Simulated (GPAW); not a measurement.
**Calculation of the molecule and its ions of B$_{2}$H$_{3}$F**

- system: B$_{2}$H$_{3}$F, SMILES BBF
- method: optPBE-vdW/real-space grid, scalar-relativistic datasets (GPAW 26.7.0)

The geometry comes from this level: GFN2-xTB.

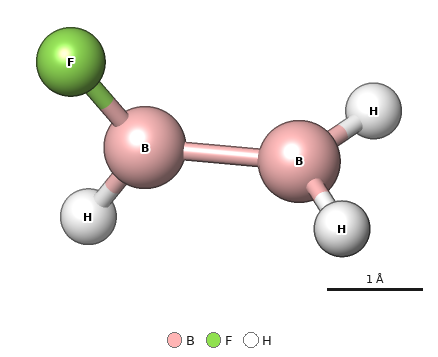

**Figure 1.** The structure as given in the input (ball-and-stick view, seen at a tilt). Bond lengths as drawn: B–B 1.65 Å, B–F 1.32 Å and B–H 1.17 to 1.19 Å.

The input (run.py):
```python
from ase.io import read
from gpaw import GPAW

# Atomic positions
mol = read('run.sdf')
mol.center(vacuum=4.0)

energies = {}
for name, charge, unpaired in [('neutral', 0, 0), ('oxidised', 1, 1)]:
    mol.set_initial_magnetic_moments([unpaired / len(mol)] * len(mol))
    calc = GPAW(mode='fd',
                xc={'name': 'optPBE-vdW', 'backend': 'libvdwxc'},
                maxiter=100,
                charge=charge,
                poissonsolver={'name': 'fd'},
                occupations={'name': 'fermi-dirac', 'width': 0.02, 'fixmagmom': unpaired > 0},
                symmetry='off',
                h=0.18,
                txt=f'{name}.txt')
    mol.calc = calc
    energies[name] = mol.get_potential_energy()
    print(f'{name:10} {energies[name]:12.5f} eV')

ip = energies['oxidised'] - energies['neutral']
print(f'Vertical IP             {ip:.3f} eV')
```

File run.sdf:
```

     RDKit          3D

  6  5  0  0  0  0  0  0  0  0999 V2000
   -0.4137    0.2216   -0.7058 B   0  0  0  0  0  0  0  0  0  0  0  0
    0.3911   -0.2041    0.6675 B   0  0  0  0  0  0  0  0  0  0  0  0
    1.3011    0.5357    1.2815 F   0  0  0  0  0  0  0  0  0  0  0  0
   -0.0297   -0.0704   -1.7726 H   0  0  0  0  0  0  0  0  0  0  0  0
   -1.4518    0.7625   -0.6782 H   0  0  0  0  0  0  0  0  0  0  0  0
    0.2029   -1.2454    1.2076 H   0  0  0  0  0  0  0  0  0  0  0  0
  2  1  1  0
  3  2  1  0
  4  1  1  0
  5  1  1  0
  6  2  1  0
M  END
$$$$
```

Run as:
```bash
python run.py
```

Log:
```
neutral       -37.66593 eV
oxidised      -26.80209 eV
Vertical IP             10.864 eV
```

Key numbers:

- outcome: converged
- ionisation energy: 10.86 eV
- hardware: 1 thread of AMD EPYC (Zen 5), 32 GiB of memory available, shared host
- wall time: 77 s
- peak memory: 1.3 GiB
